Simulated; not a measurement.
# Eu: single-point calculation

System: Eu (1 atom in the cell).
Method: DFT, PBE, plane waves, PAW, spin-polarised.

The run did not end well. Figures and captions count atoms from 1; the log counts them from 0 in places.

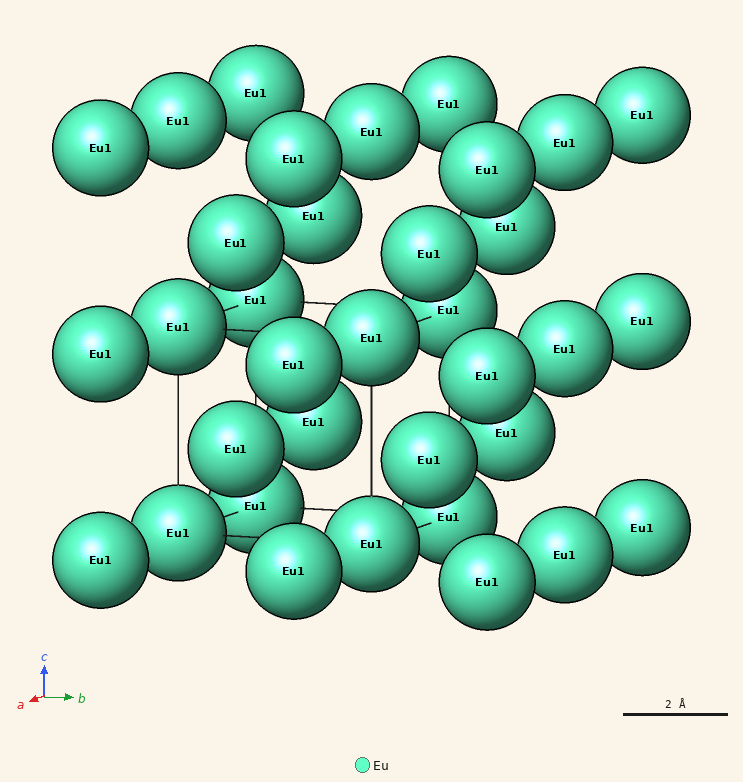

**Figure 1.** The structure (spheres-only view of the cell 2 times as large as that of the calculation, set on its symmetry axes, repeated 2 × 2 × 2, seen slightly off an axis; atoms are numbered from 1 in the order of the input). An atom can appear more than once, as a periodic image.

**Input file**
```yaml
crystal:
  lattice:
    - [-2.0195736446, 2.0195736446, 2.0195736446]
    - [2.0195736446, -2.0195736446, 2.0195736446]
    - [2.0195736446, 2.0195736446, -2.0195736446]
  atoms:
    - { symbol: Eu, position: [0.0, 0.0, 0.0], spin: 7.0 }
magnetization:
  spin_polarized: true
kpoints:
  mp_grid: { grid: [14, 14, 14] }
  band_path:
    path:
      - [0.0, 0.0, 0.0]
      - [0.5, -0.5, 0.5]
      - [0.0, 0.0, 0.5]
      - [0.0, 0.0, 0.0]
      - [0.25, 0.25, 0.25]
      - [0.5, -0.5, 0.5]
      - [0.25, 0.25, 0.25]
      - [0.0, 0.0, 0.5]
    npoints: 8
scf:
  occupations: { method: fermi_dirac, width: 0.05 }
  max_iter: 3
hamiltonian:
  xc: pbe
  pseudopotentials: { kind: paw }
output:
  forces: true
  stress: true
  eigenvalues: true
  populations: true
```

Command:
```bash
dft run input.yaml --threads 1 --pin off --max-ram 3072MiB --backend cpu --events-out ev --progress --plain --runs-dir out
```

**Output**
```
Eu: projections on atomic orbitals take those of the free atom [Kr 4d10] 4f7 5s2 5p6 5d0 6s2, of charge +0.00 (hamiltonian.pseudopotentials.projection_atoms); the dataset's partial waves leave at most 1.0e-3 of an orbital's norm unspanned inside its sphere
Engine: dft, aarch64-unknown-linux-gnu
Pseudopotentials: kind: paw
Pseudopotential: Eu, paw, valence charge 17, recommended cutoff 420 eV (normal), Eu.paw
Functional definition: PBE
  parameter kappa = 0.804
  parameter beta = 0.06672455060314922
  exchange = pbe_x(kappa = kappa, mu = beta*pi^2/3)
  correlation = pbe_c(beta = beta)
Crystal: 1 atoms, lattice volume = 32.949 Å³
Basis set: ecut = 420 eV, 627 PW (Γ), exchange–correlation on 48×48×48 points (8 copies of the dense FFT grid, shifted against one another)
Bands: 16, of which v1, the nominal top of the filled ones, is band 9 counted from 1 (8 counted from 0)
Symmetry: 48 space group operations
Space group: Im-3m (ITA 229), of the structure as read, at distance tolerance 3.2e-5 Å
Magnetic group: BNS 229.140 (UNI 1642), of the structure as read, at distance tolerance 3.2e-5 Å
k-points: 104 of 2744
Non-local potential: Eu, projectors of the file, l = 0: 3, l = 1: 2, l = 2: 2, l = 3: 3
PAW form: soft (Blöchl's): semilocal exchange-correlation on the pseudo side does not see the compensation charge
PAW one-centre angular grid: Eu, 590 points (default); XC on 64 Gauss nodes
Initial density: superposition of atomic densities (chi_scale 0.1, normalization cell)
Starting moments: Σ|m| = 7 μB on 1 of 1 site
Initial wavefunctions: pseudopotential atomic-orbital guess
Functional: x = pbe(κ = 0.804, μ = 0.2195149727645171), c = pbe(β = 0.06672455060314922)
iter 1 solved again at ethr=3.79e-4 eV; its pass at ethr=3.10e-3 eV (dr2=6.44e-2 eV) is discarded
SCF iter   1: F=—  HF=-8765.686084 eV  |F-HF|=—  |Δ(HF+E_count)|=         —  Δρ=3.68e-2 (↑3.68e-2 ↓2.22e-2)  dr2=6.52e-2  dr2_m=2.56e-1  M=7.059 μB ∫|m|=7.059 μB  β_m=0.30  ethr=3.79e-4  ⟨swp⟩=3.9  Hψ=36892  notcnv=0
Mixer restart at iter 1: flushing history
preconditioner: auto → Kerker (q_TF=auto, 2.443 Å⁻¹)  [metal: Δε(μ)=0.014 eV  Ē_g=11.839 eV  σ=0.050 eV  W_gap=0.07  n_scr=12 (ndim 8)  ℏωp=25.1 eV  f_vac=0.000  D(μ)=3.53/eV (n_scr^D=54)]
spin=Collinear: Kerker preconditioning applied to the charge; magnetization (m = ρ↑ − ρ↓) channel mixes plain (no charge-response kernel on spin).
SCF iter   2: F=—  HF=-8765.881724 eV  |F-HF|=—  |Δ(HF+E_count)|=   1.96e-1  Δρ=2.49e-2 (↑2.49e-2 ↓1.57e-2)  dr2=2.53e-2  dr2_m=1.21e-1  M=7.056 μB ∫|m|=7.056 μB  β_m=0.52  ethr=3.79e-4  ⟨swp⟩=3.8  Hψ=23609  notcnv=0
SCF iter   3: F=—  HF=-8766.160548 eV  |F-HF|=—  |Δ(HF+E_count)|=   2.79e-1  Δρ=1.51e-2 (↑1.51e-2 ↓3.59e-3)  dr2=3.80e-2  dr2_m=2.45e-2  M=7.092 μB ∫|m|=7.092 μB  β_m=0.71  ethr=1.49e-4  ⟨swp⟩=3.8  Hψ=23980  notcnv=0
Error: did not converge after 3 iterations: dr2 = 3.80e-2 (threshold 1.00e-7), under the density mixer `msr1`, which `scf.mixing.algorithm: auto` chose by the deck's other keys (type `scf.mixing.algorithm: msr1` to keep it); raise `scf.max_iter`, which need not help a stalled SCF, or adjust the mixing (`scf.mixing`) or, under a smearing, its width (`scf.occupations.width`, in either direction: another width is another result); this SCF holds its density and magnetisation to the symmetry operations that it keeps, and cannot end on a state that breaks one of them: if the state sought breaks one, re-run with `crystal.symmetry.detect: false`, without `crystal.symmetry.time_reversal: true`, on a non-collinear deck whose state breaks time reversal, with `crystal.symmetry.time_reversal: false` beside it (there exact exchange or a DFT+U term alone can polarise the run; a magnetic state wants starting moments), where the deck allows it (that run may end on another state, and need not converge either); the iterations of this SCF solved its open shells (`scf.mixing.spin_hold`): under `scf.lower_state_search: off` none does, but the run then seeks no lower state either and can end higher; this run sums exchange and correlation on more points than the dense box has (`basis.xc_grid`), where a deck that converges on the dense box may not converge: try another level (where the key is left out runs that use forces, runs that use the stress, dielectric runs by a finite field, finite-displacement phonons, runs of phonons.displacement_patterns under a GGA or a meta-GGA, phonons by method: dfpt, dielectric runs by the response, runs on support functions, runs on PAW files under a meta-GGA or a hybrid on one, runs at kind: all_electron or under a hybrid on a GGA, runs under a text's formulas of a gradient, and runs on PAW files that evaluate rPW86 or Becke's exchange or LYP's correlation can take a finer level, which can go by the root key accuracy; a number is taken as typed), or, where it is served, `1`, the dense box, on which forces and the stress change with where the atoms sit on the grid; a lower level also moves a field's Born charges, by the response (dielectric, § Limitations, in the input reference) or by a finite field; under a meta-GGA, try another mixer (`scf.mixing.algorithm: anderson` or `broyden`); mind that the stability of the state on which such a run converges can go unchecked at the default of `scf.lower_state_search`; see `basis.xc_grid`, Limitations — the other mixer that `auto` picks from is left to try (`scf.mixing.algorithm: broyden`); it can need more iterations, either can converge an SCF that the other leaves open, and the two can end on different states; the input reference at `scf.mixing.algorithm` says more, and from which start to try it
```

**What the run reported**

| quantity | value |
| --- | --- |
| outcome | not converged |
| space group (tolerance 0.01 Å) | Im-3m (229) |
| hardware | 1 thread of Arm Neoverse V1, 112 GiB of memory available, shared host |
| wall time | 7.2 s |
| peak memory | 0.33 GiB |

**What went wrong**

This input holds a deliberate fault: too few SCF iterations. The cap is below what the field needs. The run did not converge: “did not converge after 3 iterations: dr2 = 3.80e-2 (threshold 1.00e-7), under the density mixer `msr1`, which `scf.mixing.algorithm: auto` chose by the deck's other keys (type `scf.mixing.algorithm: msr1` to keep it) …” Its last values are not results.
